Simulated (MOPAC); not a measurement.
# Geometry relaxation of C$_{2}$H$_{7}$Ga (charge +1)

The run: geometry relaxation of C$_{2}$H$_{7}$Ga, charge +1, multiplicity 2. Method and program: PM6-D3H4, unrestricted, dispersion D3H4 (MOPAC 23.2.5).

The geometry was optimised with PM6-D3H4.

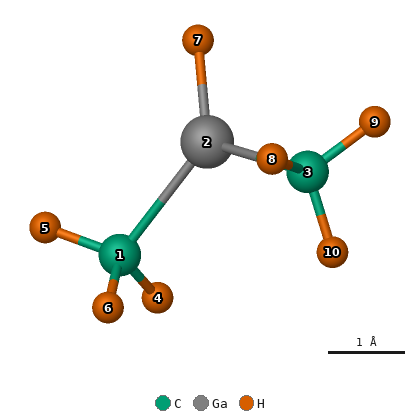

Fig. 1: The input geometry (ball-and-stick view, seen at a tilt; atoms are numbered from 1 in the order of the input). Sticks mark near contacts.

## Results in brief

```csv
quantity,value
outcome,converged
total energy,−14.332064 hartree
dispersion energy,−0.000970 hartree
heat of formation,233.41 kcal/mol
basis functions,19
largest force,0.001 eV/Å
⟨S²⟩,0.755
hardware,"1 thread of Arm Neoverse V1, 24 GiB of memory available, shared host"
peak memory,0.074 GiB
```

MOPAC's energies along a path are heats of formation.

## Input (calc.mop)
```
CHARGE=1 DOUBLET CYCLES=300 DISP UHF GNORM=0.05 PM6-D3H4 AUX(PRECISION=9) THREADS=1
job C2H7Ga

C     -1.053278 1     1.096944 1    -0.686802 1
Ga     0.688067 1     0.280897 1    -0.295473 1
C      0.640316 1    -1.283925 1     0.887894 1
H     -1.485913 1     0.595020 1    -1.588039 1
H     -0.944826 1     2.185036 1    -0.900725 1
H     -1.757973 1     0.959939 1     0.165956 1
H      1.955869 1     0.811668 1    -0.856911 1
H      0.700000 1    -0.929734 1     1.947288 1
H      1.501296 1    -1.962258 1     0.688122 1
H     -0.310518 1    -1.851306 1     0.758647 1
```

Run as:
```bash
mopac calc.mop
```

## The program's output
```
MOPAC v23.2.5
PM6-D3H4 CALCULATION RESULTS

 *  PM6-D3H4   - CORRECT DISPERSION AND HYDROGEN BOND TERMS USING THE D3H4 METHOD
 *  DOUBLET    - SPIN STATE DEFINED AS A DOUBLET
 *  UHF        - UNRESTRICTED HARTREE-FOCK CALCULATION
 *
 *
 *
 *                 CHARGE ON SYSTEM = +1
 *
 *
 *
 *  THREADS=1  - MULTI-THREADING NOT USED
 *  CYCLES=    - DO A MAXIMUM OF 300 STEPS
 *  GNORM      - EXIT WHEN GRADIENT NORM DROPS BELOW 0.050
 *  AUX        - OUTPUT AUXILIARY INFORMATION
 *  DISP       - PRINT DISPERSION AND HYDROGEN BOND ENERGIES
CHARGE=1 DOUBLET CYCLES=300 DISP UHF GNORM=0.05 PM6-D3H4 AUX(PRECISION=9) THREADS=1
 job C2H7Ga

   ATOM   CHEMICAL          X               Y               Z
  NUMBER   SYMBOL      (ANGSTROMS)     (ANGSTROMS)     (ANGSTROMS)

     1       C         -1.05327800  *   1.09694400  *  -0.68680200  *
     2      Ga          0.68806700  *   0.28089700  *  -0.29547300  *
     3       C          0.64031600  *  -1.28392500  *   0.88789400  *
     4       H         -1.48591300  *   0.59502000  *  -1.58803900  *
     5       H         -0.94482600  *   2.18503600  *  -0.90072500  *
     6       H         -1.75797300  *   0.95993900  *   0.16595600  *
     7       H          1.95586900  *   0.81166800  *  -0.85691100  *
     8       H          0.70000000  *  -0.92973400  *   1.94728800  *
     9       H          1.50129600  *  -1.96225800  *   0.68812200  *
    10       H         -0.31051800  *  -1.85130600  *   0.75864700  *

          CARTESIAN COORDINATES

    NO.       ATOM           X           Y           Z

     1         C         -1.0533      1.0969     -0.6868
     2        Ga          0.6881      0.2809     -0.2955
     3         C          0.6403     -1.2839      0.8879
     4         H         -1.4859      0.5950     -1.5880
     5         H         -0.9448      2.1850     -0.9007
     6         H         -1.7580      0.9599      0.1660
     7         H          1.9559      0.8117     -0.8569
     8         H          0.7000     -0.9297      1.9473
     9         H          1.5013     -1.9623      0.6881
    10         H         -0.3105     -1.8513      0.7586

           Empirical Formula: C2 H7 Ga  =    10 atoms

      MOLECULAR POINT GROUP   :   C2

 DOUBLET STATE CALCULATION

          UHF CALCULATION, NO. OF ALPHA ELECTRONS =    9
                           NO. OF BETA  ELECTRONS =    8

          Geometry optimization using EF

          DIAGONAL MATRIX USED AS START HESSIAN
```

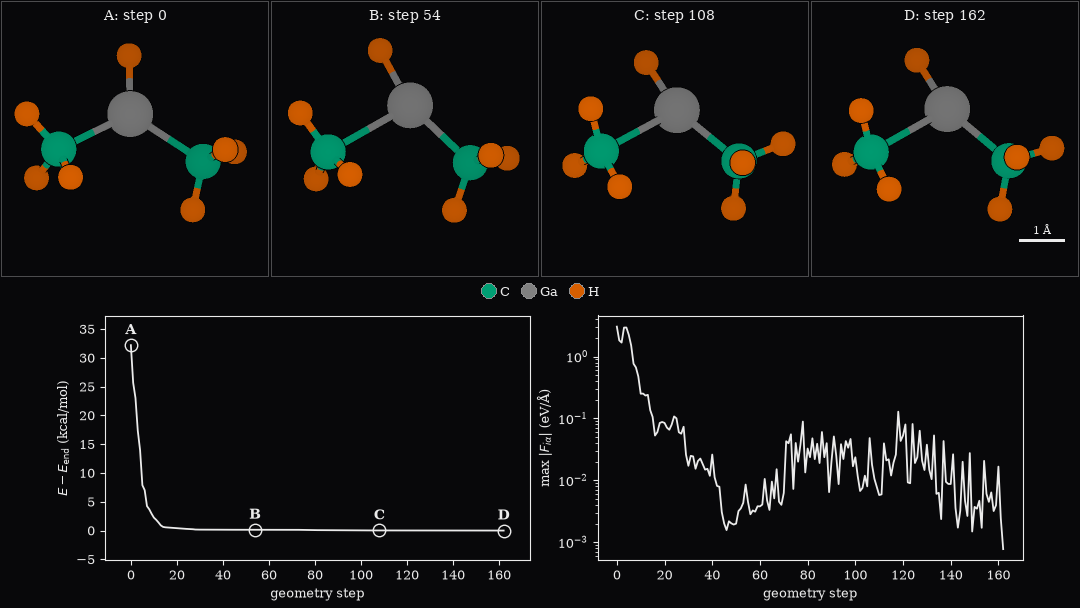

Fig. 2: Frames of the relaxation (ball-and-stick view, seen at a tilt) above the curves, on which the letters mark them (steps are counted from 0).

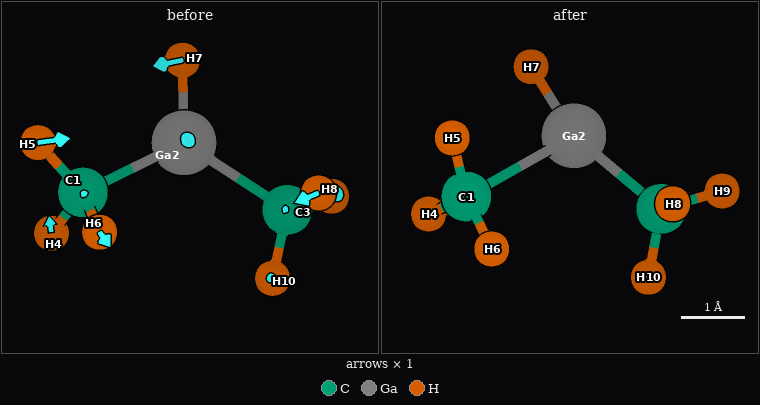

Fig. 3: Before (left) and after (right) the relaxation, at one scale (ball-and-stick view, seen at a tilt). The teal arrows give the displacements, at true length. The energy falls by 32.2 kcal/mol in 162 geometry steps. The largest force component goes from 3 to 0.00077 eV/Å. H7 moves most after the best rigid fit: 0.65 Å. Largest moves by element: H 0.65 Å, Ga 0.40 Å, C 0.13 Å. Among the contacts that change: C1–Ga2 1.962 → 2.332 Å, Ga2–C3 1.962 → 1.907 Å, C3–H9 1.114 → 1.137 Å, C3–H10 1.115 → 1.130 Å. Among the angles that change: C3–Ga2–H7 122.3° → 159.9°, C1–Ga2–C3 115.5° → 96.2°, C1–Ga2–H7 122.3° → 103.9°. (Atoms are counted from 1 in the order of the input.)

```
 CYCLE:     1 TIME:   0.000 TIME LEFT:  2.00D  GRAD.:   104.583 HEAT:  265.6212
 CYCLE:     2 TIME:   0.008 TIME LEFT:  2.00D  GRAD.:    87.577 HEAT:  259.0759
 CYCLE:     3 TIME:   0.000 TIME LEFT:  2.00D  GRAD.:    85.493 HEAT:  256.4382
 CYCLE:     4 TIME:   0.000 TIME LEFT:  2.00D  GRAD.:   100.427 HEAT:  250.7676
 CYCLE:     5 TIME:   0.008 TIME LEFT:  2.00D  GRAD.:   149.879 HEAT:  247.3781
 CYCLE:     6 TIME:   0.000 TIME LEFT:  2.00D  GRAD.:    82.409 HEAT:  241.2905
 CYCLE:     7 TIME:   0.008 TIME LEFT:  2.00D  GRAD.:    79.790 HEAT:  240.4339
 CYCLE:     8 TIME:   0.000 TIME LEFT:  2.00D  GRAD.:    36.645 HEAT:  237.6607
 CYCLE:     9 TIME:   0.000 TIME LEFT:  2.00D  GRAD.:    34.394 HEAT:  237.1005
 CYCLE:    10 TIME:   0.000 TIME LEFT:  2.00D  GRAD.:    18.784 HEAT:  236.3308
[... 143 lines of further cycles ...]
 CYCLE:   154 TIME:   0.000 TIME LEFT:  2.00D  GRAD.:     0.085 HEAT:  233.4117
 CYCLE:   155 TIME:   0.008 TIME LEFT:  2.00D  GRAD.:     1.009 HEAT:  233.4143
 CYCLE:   156 TIME:   0.000 TIME LEFT:  2.00D  GRAD.:     0.252 HEAT:  233.4117
 CYCLE:   157 TIME:   0.000 TIME LEFT:  2.00D  GRAD.:     0.202 HEAT:  233.4118
 CYCLE:   158 TIME:   0.008 TIME LEFT:  2.00D  GRAD.:     0.238 HEAT:  233.4123
 CYCLE:   159 TIME:   0.000 TIME LEFT:  2.00D  GRAD.:     0.168 HEAT:  233.4119
 CYCLE:   160 TIME:   0.000 TIME LEFT:  2.00D  GRAD.:     0.167 HEAT:  233.4117
 CYCLE:   161 TIME:   0.000 TIME LEFT:  2.00D  GRAD.:     0.993 HEAT:  233.4133
 CYCLE:   162 TIME:   0.008 TIME LEFT:  2.00D  GRAD.:     0.140 HEAT:  233.4116
 CYCLE:   163 TIME:   0.000 TIME LEFT:  2.00D  GRAD.:     0.042 HEAT:  233.4117

     GRADIENT =  0.04194 IS LESS THAN CUTOFF =  0.05000

 -------------------------------------------------------------------------------
 CHARGE=1 DOUBLET CYCLES=300 DISP UHF GNORM=0.05 PM6-D3H4 AUX(PRECISION=9) THREADS=1
 job C2H7Ga

     GEOMETRY OPTIMISED USING EIGENVECTOR FOLLOWING (EF).
     SCF FIELD WAS ACHIEVED

                              PM6-D3H4 CALCULATION

          FINAL HEAT OF FORMATION =        233.41169 KCAL/MOL =     976.59451 KJ/MOL

          TOTAL ENERGY            =      -8993.50580 KCAL/MOL = ELECTRONIC ENERGY + CORE-CORE REPULSION
          ENERGY OF ATOMS         =       9219.39892 KCAL/MOL
                              SUM =        225.89312 KCAL/MOL
          DISPERSION ENERGY       =         -0.60878 KCAL/MOL
          H - H CORRECTION ENERGY =          8.12735 KCAL/MOL
                              SUM =        233.41169 KCAL/MOL = FINAL HEAT OF FORMATION

          TOTAL ENERGY            =       -389.99532 EV
          ELECTRONIC ENERGY       =      -1204.03010 EV
          CORE-CORE REPULSION     =        814.03478 EV
          COSMO AREA              =        112.24 SQUARE ANGSTROMS
          COSMO VOLUME            =         97.84 CUBIC ANGSTROMS

          GRADIENT NORM           =          0.04194          =       0.01326 PER ATOM
          IONIZATION POTENTIAL    =         16.116850 EV
          ALPHA SOMO LUMO (EV)    =        -16.117 -5.863
          BETA  SOMO LUMO (EV)    =        -17.756 -7.757
          NO. OF ALPHA ELECTRONS  =          9
          NO. OF BETA  ELECTRONS  =          8
          MOLECULAR WEIGHT        =        100.8123         POINT GROUP:  Cs

          MOLECULAR DIMENSIONS (Angstroms)

            Atom       Atom       Distance
            H     9    H     5     4.69823
            H     7    H     6     3.81026
            H     4    H     8     2.62349

          SCF CALCULATIONS        =        185

          WALL-CLOCK TIME         =      0.375 SECONDS
          COMPUTATION TIME        =      0.347 SECONDS

   ATOM   CHEMICAL          X               Y               Z
  NUMBER   SYMBOL      (ANGSTROMS)     (ANGSTROMS)     (ANGSTROMS)

     1       C         -1.22291510  *   1.08125386  *  -0.56323035  *
     2      Ga          0.92275868  *   0.18634307  *  -0.38590017  *
     3       C          0.48475966  *  -1.14421472  *   0.90858867  *
     4       H         -1.31339133  *   0.85185432  *  -1.64104215  *
     5       H         -0.91136529  *   2.09099619  *  -0.23770791  *
     6       H         -1.90805518  *   0.54231556  *   0.10887528  *
     7       H          1.72957417  *   1.00377372  *  -1.33405003  *
     8       H          0.11596321  *  -0.70518216  *   1.88245771  *
     9       H          1.41984896  *  -1.74821338  *   1.14042428  *
    10       H         -0.30420107  *  -1.86881114  *   0.54953124  *

                             CARTESIAN COORDINATES

   1    C       -1.222915096     1.081253855    -0.563230345
   2   Ga        0.922758677     0.186343067    -0.385900168
   3    C        0.484759658    -1.144214717     0.908588666
   4    H       -1.313391329     0.851854324    -1.641042146
   5    H       -0.911365292     2.090996186    -0.237707911
   6    H       -1.908055182     0.542315561     0.108875277
   7    H        1.729574168     1.003773720    -1.334050033
   8    H        0.115963209    -0.705182160     1.882457712
   9    H        1.419848960    -1.748213380     1.140424281
  10    H       -0.304201067    -1.868811135     0.549531244

           Empirical Formula: C2 H7 Ga  =    10 atoms

      MOLECULAR POINT GROUP   :   Cs

          ALPHA EIGENVALUES
 -30.16118 -29.20598 -23.03984 -19.95551 -19.68956 -19.01210 -18.87320 -17.90517
 -16.11685  -5.86257  -5.12285  -3.95075  -0.88948   0.21188   0.25228   0.32980
   0.36382   0.60276   1.23356

           BETA EIGENVALUES
 -29.98872 -28.90577 -22.75735 -19.64769 -19.34918 -18.83468 -18.80418 -17.75586
  -7.75688  -5.89299  -4.01213  -3.80052  -0.83334   0.36581   0.37381   0.39889
   0.46968   0.77103   1.24595

              NET ATOMIC CHARGES AND DIPOLE CONTRIBUTIONS

  ATOM NO.   TYPE          CHARGE      No. of ELECS.   s-Pop       p-Pop
    1          C          -0.363115        4.3631     1.18740     3.17572
    2         Ga           0.427206        2.5728     1.36287     1.20993
    3          C          -0.549574        4.5496     1.10265     3.44693
    4          H           0.198331        0.8017     0.80167
    5          H           0.198347        0.8017     0.80165
    6          H           0.196122        0.8039     0.80388
    7          H           0.198463        0.8015     0.80154
    8          H           0.228617        0.7714     0.77138
    9          H           0.237393        0.7626     0.76261
   10          H           0.228210        0.7718     0.77179
 DIPOLE           X         Y         Z       TOTAL
 POINT-CHG.    -0.696     0.381    -0.135     0.805
 HYBRID        -0.376     0.075     0.041     0.385
 SUM           -1.071     0.456    -0.094     1.168

          ATOMIC ORBITAL ELECTRON POPULATIONS

     Atom    s        px        py        pz
    1  C   1.18740   0.93965   1.07942   1.15665
    2 Ga   1.36287   0.37072   0.41093   0.42828
    3  C   1.10265   1.21561   1.10992   1.12140
    4  H   0.80167
    5  H   0.80165
    6  H   0.80388
    7  H   0.80154
    8  H   0.77138
    9  H   0.76261
   10  H   0.77179

                    (SZ)    =    0.500000
                    (S**2)  =    0.754821

          ATOMIC ORBITAL SPIN POPULATIONS

    Atom   Total    s     px     py     pz
         Atomic
    1  C  0.8721  0.020  0.539  0.242  0.071
    2 Ga  0.1084 -0.015  0.102  0.023 -0.002
    3  C  0.0575  0.004  0.003  0.031  0.019
    4  H -0.0158 -0.016
    5  H -0.0157 -0.016
    6  H -0.0257 -0.026
    7  H  0.0108  0.011
    8  H -0.0016 -0.002
    9  H  0.0115  0.011
   10  H -0.0015 -0.001

 *                    *
 * JOB ENDED NORMALLY *
 *                    *

 TOTAL JOB TIME:             0.38 SECONDS

 == MOPAC DONE ==
```

## Trajectory as extended XYZ (Å, eV, eV/Å), 11 of the 163 frames kept, from step=0 to step=162
```
10
Properties=species:S:1:pos:R:3:forces:R:3 step=0 energy=11.51843
C    -1.0533    1.0969   -0.6868    0.6939   0.5083  -0.8492
Ga    0.6881    0.2809   -0.2955   -3.0446  -1.2194   1.3099
C     0.6403   -1.2839    0.8879    1.1831   0.2141   0.0599
H    -1.4859    0.5950   -1.5880    0.0492  -0.1434  -0.4017
H    -0.9448    2.1850   -0.9007   -0.3296   0.4287  -0.1025
H    -1.7580    0.9599    0.1660    0.1539  -0.1599   0.7824
H     1.9559    0.8117   -0.8569    1.4463   0.5905  -0.6299
H     0.7000   -0.9297    1.9473    0.1967   0.2717   0.2959
H     1.5013   -1.9623    0.6881    0.1813  -0.4948   0.1750
H    -0.3105   -1.8513    0.7586   -0.5302   0.0043  -0.6399
10
Properties=species:S:1:pos:R:3:forces:R:3 step=16 energy=10.14473
C    -1.2400    1.2019   -0.7433    0.0027  -0.0456   0.0253
Ga    0.8616    0.1938   -0.2614    0.0168   0.0459   0.0071
C     0.5901   -1.2849    0.9038   -0.0529   0.0321  -0.0148
H    -1.4595    0.5722   -1.6214    0.0280  -0.0188   0.0092
H    -1.0234    2.2635   -0.9370    0.0068  -0.0232   0.0086
H    -1.7148    0.9584    0.2205    0.0391  -0.0139   0.0189
H     1.5718    1.2091   -1.0896    0.0131   0.0080  -0.0261
H     0.6095   -0.9590    1.9898   -0.0132   0.0097  -0.0021
H     1.4314   -2.0390    0.7681   -0.0377   0.0260  -0.0264
H    -0.3831   -1.8311    0.7402   -0.0028  -0.0201   0.0003
10
Properties=species:S:1:pos:R:3:forces:R:3 step=32 energy=10.12848
C    -1.2294    1.1110   -0.6698   -0.0042  -0.0023   0.0006
Ga    0.9122    0.2269   -0.2873    0.0243   0.0064   0.0025
C     0.5105   -1.2336    0.8663    0.0032  -0.0020   0.0014
H    -1.4422    0.4310   -1.5140   -0.0088   0.0004  -0.0025
H    -1.0383    2.1701   -0.9050    0.0108  -0.0060  -0.0008
H    -1.6854    0.8953    0.3097   -0.0140   0.0058   0.0034
H     1.6833    1.2079   -1.1039   -0.0083  -0.0121   0.0041
H     0.4892   -0.9028    1.9502   -0.0038  -0.0045  -0.0005
H     1.3184   -2.0276    0.7714    0.0039   0.0116  -0.0064
H    -0.4752   -1.7391    0.6538   -0.0030   0.0027  -0.0018
10
Properties=species:S:1:pos:R:3:forces:R:3 step=49 energy=10.12774
C    -1.2347    1.0980   -0.6595    0.0001   0.0001   0.0003
Ga    0.9206    0.2324   -0.2887    0.0004  -0.0005  -0.0008
C     0.5028   -1.2274    0.8602    0.0003   0.0003   0.0001
H    -1.4617    0.4094   -1.4926   -0.0010   0.0011  -0.0004
H    -1.0044    2.1472   -0.9042    0.0010   0.0002   0.0005
H    -1.7137    0.9081    0.3140    0.0000  -0.0007   0.0003
H     1.7040    1.2003   -1.1073   -0.0001  -0.0005  -0.0003
H     0.4710   -0.9015    1.9450   -0.0019   0.0004  -0.0001
H     1.3120   -2.0205    0.7680    0.0008   0.0005   0.0003
H    -0.4821   -1.7299    0.6364    0.0006  -0.0008   0.0000
10
Properties=species:S:1:pos:R:3:forces:R:3 step=65 energy=10.12757
C    -1.2351    1.0981   -0.6520    0.0057   0.0046   0.0041
Ga    0.9214    0.2302   -0.2940    0.0002  -0.0013  -0.0046
C     0.5015   -1.2232    0.8622    0.0042  -0.0022  -0.0012
H    -1.4602    0.4274   -1.4995   -0.0046  -0.0095  -0.0047
H    -0.9938    2.1500   -0.8746   -0.0030   0.0031   0.0078
H    -1.7248    0.8919    0.3129    0.0035   0.0024  -0.0052
H     1.7076    1.1853   -1.1247    0.0000   0.0026   0.0015
H     0.4357   -0.8902    1.9430    0.0025   0.0031  -0.0026
H     1.3274   -2.0017    0.7958   -0.0003   0.0001   0.0060
H    -0.4680   -1.7455    0.6178   -0.0081  -0.0028  -0.0011
10
Properties=species:S:1:pos:R:3:forces:R:3 step=81 energy=10.12488
C    -1.2275    1.0963   -0.5871   -0.0059   0.0024   0.0067
Ga    0.9278    0.2063   -0.3469   -0.0001  -0.0026   0.0004
C     0.4857   -1.1862    0.8771   -0.0140  -0.0116   0.0041
H    -1.4191    0.5837   -1.5471    0.0043   0.0064  -0.0005
H    -0.9333    2.1603   -0.5956    0.0000  -0.0107   0.0034
H    -1.8011    0.7501    0.2865    0.0010   0.0002  -0.0083
H     1.7263    1.0885   -1.2434   -0.0013  -0.0036   0.0018
H     0.1501   -0.7921    1.8835    0.0117  -0.0108  -0.0236
H     1.4081   -1.8283    1.0536   -0.0187   0.0138   0.0011
H    -0.3323   -1.8687    0.4977    0.0229   0.0166   0.0149
10
Properties=species:S:1:pos:R:3:forces:R:3 step=97 energy=10.12328
C    -1.2213    1.1006   -0.5576   -0.0036  -0.0076  -0.0101
Ga    0.9235    0.1902   -0.3757   -0.0163  -0.0154   0.0083
C     0.4830   -1.1661    0.8915    0.0336   0.0250  -0.0001
H    -1.3716    0.7167   -1.5842    0.0029   0.0110   0.0147
H    -0.9033    2.1480   -0.4063    0.0028  -0.0139   0.0043
H    -1.8569    0.6638    0.2281    0.0036   0.0027  -0.0108
H     1.7273    1.0221   -1.3133    0.0033   0.0066  -0.0026
H     0.0248   -0.7587    1.8404    0.0015  -0.0078  -0.0036
H     1.4358   -1.7144    1.1833   -0.0037   0.0057   0.0049
H    -0.2332   -1.9340    0.4755   -0.0242  -0.0062  -0.0049
10
Properties=species:S:1:pos:R:3:forces:R:3 step=113 energy=10.12246
C    -1.2165    1.1041   -0.5455    0.0004  -0.0022  -0.0023
Ga    0.9165    0.1746   -0.3968    0.0009  -0.0039   0.0063
C     0.4872   -1.1479    0.9088    0.0085   0.0068  -0.0018
H    -1.3266    0.8729   -1.6207   -0.0012  -0.0032  -0.0119
H    -0.8882    2.1106   -0.2290    0.0099   0.0165   0.0039
H    -1.8973    0.5765    0.1388   -0.0139  -0.0132   0.0088
H     1.7157    0.9738   -1.3661    0.0042   0.0047  -0.0045
H    -0.0335   -0.7335    1.8207   -0.0031   0.0019   0.0030
H     1.4506   -1.6358    1.2636    0.0153  -0.0013   0.0036
H    -0.1708   -1.9659    0.4900   -0.0210  -0.0060  -0.0052
10
Properties=species:S:1:pos:R:3:forces:R:3 step=130 energy=10.12192
C    -1.2206    1.0866   -0.5560   -0.0036  -0.0045   0.0346
Ga    0.9208    0.1805   -0.3935   -0.0057  -0.0247   0.0232
C     0.4852   -1.1406    0.9115   -0.0060  -0.0052   0.0156
H    -1.3016    0.8882   -1.6392   -0.0067  -0.0048  -0.0376
H    -0.9125    2.0855   -0.1976    0.0125   0.0180   0.0003
H    -1.9117    0.5304    0.0955   -0.0064  -0.0090  -0.0008
H     1.7261    0.9870   -1.3497    0.0139   0.0183  -0.0202
H     0.0728   -0.6964    1.8664    0.0019  -0.0269  -0.0251
H     1.4300   -1.7125    1.1836   -0.0023   0.0141  -0.0033
H    -0.2674   -1.8974    0.5379    0.0025   0.0248   0.0133
10
Properties=species:S:1:pos:R:3:forces:R:3 step=146 energy=10.12169
C    -1.2218    1.0850   -0.5598   -0.0012  -0.0010   0.0004
Ga    0.9213    0.1827   -0.3898    0.0006   0.0009   0.0003
C     0.4857   -1.1425    0.9110   -0.0002   0.0018  -0.0028
H    -1.3083    0.8758   -1.6420   -0.0001   0.0002   0.0003
H    -0.9099    2.0880   -0.2143    0.0002  -0.0003  -0.0003
H    -1.9106    0.5347    0.0994    0.0010   0.0008  -0.0004
H     1.7260    0.9942   -1.3448    0.0004   0.0004  -0.0002
H     0.0908   -0.7032    1.8740   -0.0014   0.0026   0.0045
H     1.4276   -1.7263    1.1651    0.0047  -0.0030   0.0005
H    -0.2826   -1.8848    0.5436   -0.0038  -0.0025  -0.0023
10
Properties=species:S:1:pos:R:3:forces:R:3 step=162 energy=10.12169
C    -1.2229    1.0813   -0.5632    0.0000  -0.0001   0.0005
Ga    0.9228    0.1863   -0.3859    0.0001   0.0002  -0.0007
C     0.4848   -1.1442    0.9086    0.0008  -0.0005   0.0002
H    -1.3134    0.8519   -1.6410   -0.0003  -0.0001   0.0001
H    -0.9114    2.0910   -0.2377    0.0003   0.0004  -0.0001
H    -1.9081    0.5423    0.1089    0.0004   0.0006  -0.0001
H     1.7296    1.0038   -1.3340   -0.0002  -0.0003   0.0004
H     0.1160   -0.7052    1.8825   -0.0004   0.0001   0.0002
H     1.4198   -1.7482    1.1404   -0.0002   0.0000  -0.0003
H    -0.3042   -1.8688    0.5495   -0.0003  -0.0002  -0.0002
```
